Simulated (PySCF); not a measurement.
**C₂H₃F₃: single-point calculation**

- system: C₂H₃F₃, SMILES FCC(F)F
- method: RKS LDA/def2-TZVPP (PySCF 2.14.0)

The geometry comes from this level: PBE0-D4/def2-TZVPP.

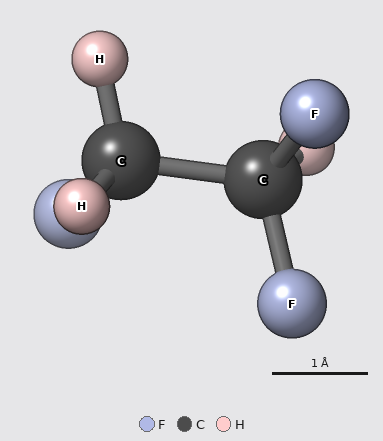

Figure 1. The input geometry (ball-and-stick view, seen at a tilt). Bond lengths as drawn: C–C 1.51 Å, C–F 1.35 to 1.37 Å and C–H 1.09 Å.

**Input file**
```python
import json, numpy as np
from pyscf import gto, scf, dft, mp, cc, lib
mol = gto.M(atom="""
F     -1.573422    -1.104664    -0.167499
C     -1.014504     0.144920    -0.077368
C      0.482311     0.032177    -0.229965
F      0.998716     1.284560    -0.293437
F      1.020783    -0.585461     0.844949
H     -1.250181     0.578592     0.897259
H     -1.414365     0.774685    -0.874885
H      0.779482    -0.521016    -1.125260
""", basis='def2-TZVPP', charge=0, spin=0, verbose=3, max_memory=7000)
def mean_field(mol):
    mf = dft.RKS(mol, xc='lda,pw').density_fit()
    mf.grids.level = 3
    mf.conv_tol = 1e-10; mf.chkfile = None; mf.max_cycle = 100
    return mf
last = {}
def solved(mol):
    mf = mean_field(mol); mf.kernel(last.get('dm'))
    if not mf.converged: mf = mf.newton().run(mf.mo_coeff, mf.mo_occ).undo_soscf()
    assert mf.converged
    last['dm'] = mf.make_rdm1()
    return mf
out = {}
def energy(mol, gradient=False):
    mf = out['mf'] = solved(mol)
    e = mf.e_tot
    out.update(e=e, ref=mf.e_tot)
    if not gradient: return e
    return e, mf.nuc_grad_method().kernel()
print('Total energy: %.8f Eh' % energy(mol))
mf = out.pop('mf')
out['dipole'] = mf.dip_moment(unit='Debye').tolist()
out['x'] = mol.atom_coords(unit='angstrom').tolist()
json.dump(out, open('result.json', 'w'))
```

Machine: 8 threads of Intel Xeon @ 2.70GHz, 189 GiB of memory available, shared host.

Launch command:
```bash
OMP_NUM_THREADS=8 python input.py
```

**Log**
```
converged SCF energy = -375.082144564172
Total energy: -375.08214456 Eh
Dipole moment(X, Y, Z, Debye): -0.69139,  0.77858, -0.97917
```

**Summary**

| quantity | value |
| --- | --- |
| outcome | converged |
| total energy | −10206.5051 eV |
| wall time | 8.6 s (CPU time 82 s) |
| peak memory | 2.8 GiB |
